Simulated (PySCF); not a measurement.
```xyz
9
charge 0, multiplicity 1
O    -2.2971   -1.3435   -0.1305
C    -1.1662   -0.9828   -0.2594
C    -0.6131    0.2716   -0.8565
C     0.6714    0.3262   -0.6140
C     1.0622   -0.9222    0.0801
O     2.1640   -1.2433    0.4177
O    -0.0920   -1.6292    0.2696
H    -1.2899    0.9857   -1.2607
H     1.3394    1.1450   -0.8331
```

Geometry: a frame of a GFN2-xTB molecular-dynamics simulation, not a minimum.

What structure does this define?

Formula C4H2O3. Its SMILES string is `O=C1C=CC(=O)O1`. Independent rings (smallest set): 1 of 5 members. Among its groups: alkene. Coordination: 4 C trigonal planar; 1 O bent.

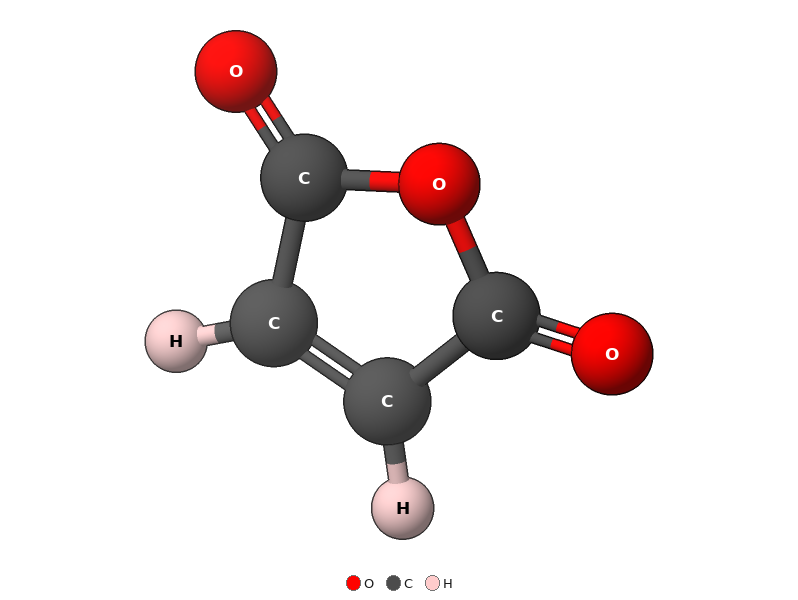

Run time: the PBE0/pcSseg-1 NMR shielding run behind this (9 atoms in its input) took 7.8 s on one thread of Intel Xeon Platinum 8488C, with a peak memory of 0.62 GiB. The host was shared with other jobs, which can slow a run.
